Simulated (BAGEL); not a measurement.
# HF/def2-TZVP (density fitting with cc-pvqz-jkfit) run of C2H4 (ethylene)

Aim: the electronic atomisation energy of C2H4 (ethylene) at HF/def2-TZVP (density fitting with cc-pvqz-jkfit), from 3 runs. 

The results are computed with BAGEL 1.2.2.

9 further runs of the same task are left out: 9 set aside as unsound or not needed.

**1. The structure to begin with**

C2H4: 6 atoms, total charge 0, spin state singlet. SMILES: `C=C`. Geometry: relaxed at PBE0-D4/def2-TZVP.

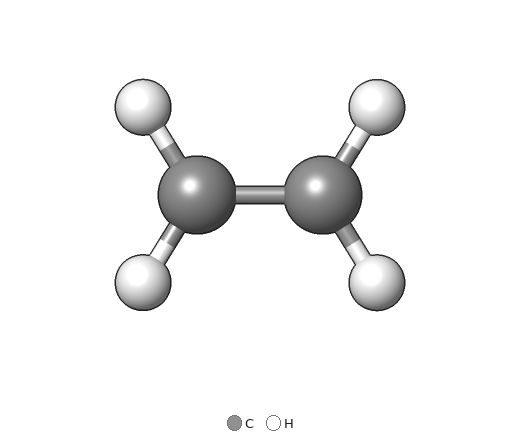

Viewed from a chosen angle; carbon grey, hydrogen white.

**2. The energy at HF/def2-TZVP (density fitting with cc-pvqz-jkfit)**

The input, job.json:

```json
{ "bagel": [

{
  "title": "molecule",
  "basis": "def2-tzvp.json",
  "df_basis": "cc-pvqz-jkfit",
  "angstrom": true,
  "geometry": [
    { "atom": "C", "xyz": [      -0.087440,      -0.639940,      -0.142820 ] },
    { "atom": "C", "xyz": [       0.087490,       0.639940,       0.142810 ] },
    { "atom": "H", "xyz": [       0.031980,      -1.412740,       0.608940 ] },
    { "atom": "H", "xyz": [      -0.357440,      -0.969100,      -1.140500 ] },
    { "atom": "H", "xyz": [      -0.032090,       1.412740,      -0.608910 ] },
    { "atom": "H", "xyz": [       0.357510,       0.969090,       1.140480 ] }
  ]
},

{
  "title": "hf"
},

{
  "title": "print",
  "file": "orbitals.molden",
  "orbitals": true
}

]}
```

The basis set def2-TZVP is read from a file made from the Basis Set Exchange's data (not shown).

The run is started by

```sh
$ BAGEL_NUM_THREADS=1 BAGEL job.json > job.out
```

The log of the run:

```text
* using 1 threads per process

  ===============================================================
  ===============================================================

  *** Geometry ***

  { "atom" : "C", "xyz" : [     -0.165238,     -1.209311,     -0.269891 ] },
  { "atom" : "C", "xyz" : [      0.165332,      1.209311,      0.269872 ] },
  { "atom" : "H", "xyz" : [      0.060433,     -2.669692,      1.150730 ] },
  { "atom" : "H", "xyz" : [     -0.675464,     -1.831334,     -2.155233 ] },
  { "atom" : "H", "xyz" : [     -0.060641,      2.669692,     -1.150673 ] },
  { "atom" : "H", "xyz" : [      0.675596,      1.831315,      2.155195 ] },

  Number of auxiliary basis functions:      416

  Since a DF basis is specified, we compute 2- and 3-index integrals:
    o Being stored without compression. Storage requirement is 0.025 GB

  Number of basis functions:       86
  Number of electrons      :       16

    * METHOD: MOLECULE                             0.16

  *** RHF ***

  === Nuclear Repulsion ===
    33.4864174390

      * DIIS with orbital gradients will be used.

  === RHF iteration (def2-tzvp.json) ===
      0        -77.96410951          0.02285023           0.02
      1        -78.05006478          0.00843784           0.02
      2        -78.06444828          0.00179675           0.02
      3        -78.06514147          0.00011629           0.02
      4        -78.06514563          0.00001469           0.02
      5        -78.06514570          0.00000230           0.02
      6        -78.06514570          0.00000022           0.02
      7        -78.06514570          0.00000005           0.02
      8        -78.06514570          0.00000001           0.02
    * SCF iteration converged.

    * Permanent dipole moment:
           (    0.000042,    -0.000004,    -0.000010) a.u.

    * METHOD: HF                                   0.25

    * METHOD: PRINT                                0.02

  ===============================================================
```

It took 0.54 s on 1 thread of Arm Neoverse V1, shared host.

**3. The C atom at the same level**

The input, job.json:

```json
{ "bagel" : [

{
  "title" : "molecule",
  "basis" : "def2-tzvp.json",
  "df_basis" : "cc-pvqz-jkfit",
  "angstrom" : true,
  "geometry" : [
    { "atom" : "C", "xyz" : [       0.000000,       0.000000,       0.000000 ] }
  ]
},

{
  "title" : "uhf",
  "nopen" : 2
},

{
  "title" : "print",
  "file" : "orbitals.molden",
  "orbitals" : true
}

]}
```

The basis set def2-TZVP is read from a file made from the Basis Set Exchange's data (not shown).

Run the same way, it converges to -37.69247 Eh (log not shown).

**4. The H atom, same level**

The input, input.json:

```json
{ "bagel" : [

{
  "title" : "molecule",
  "basis" : "def2-tzvp.json",
  "df_basis" : "cc-pvqz-jkfit",
  "angstrom" : true,
  "geometry" : [
    { "atom" : "H", "xyz" : [    0.000000,    0.000000,    0.000000 ] }
  ]
},
{ "title" : "uhf", "nopen" : 1 },
{ "title" : "print", "file" : "orbitals.molden", "orbitals" : true }

]}
```

The basis set def2-TZVP is read from a file made from the Basis Set Exchange's data (not shown).

Run the same way, it converges to -0.49981 Eh (log not shown).

**5. Outcome**

Level: HF/def2-TZVP (density fitting with cc-pvqz-jkfit).

| quantity | value |
| --- | --- |
| molecule: total energy | -78.06515 Eh |
| molecule: dipole moment | 0.00 D |
| molecule: HOMO energy | -10.33 eV |
| molecule: LUMO energy | 3.93 eV |
| molecule: HOMO–LUMO gap | 14.25 eV |
| C atom: total energy | -37.69247 Eh |
| C atom: dipole moment | 0.00 D |
| C atom: ⟨S²⟩ | 2.010 |
| H atom: total energy | -0.49981 Eh |
| H atom: dipole moment | 0.00 D |
| H atom: ⟨S²⟩ | 0.750 |
| electronic atomisation energy | 18.530 eV |

Taking the molecule apart into free atoms costs 18.53 eV (427 kcal/mol), before zero-point energy and without spin-orbit coupling. Hartree–Fock lacks the correlation of the bonding pairs, which as a rule makes this value much too low; in minimal bases other errors can mask that.
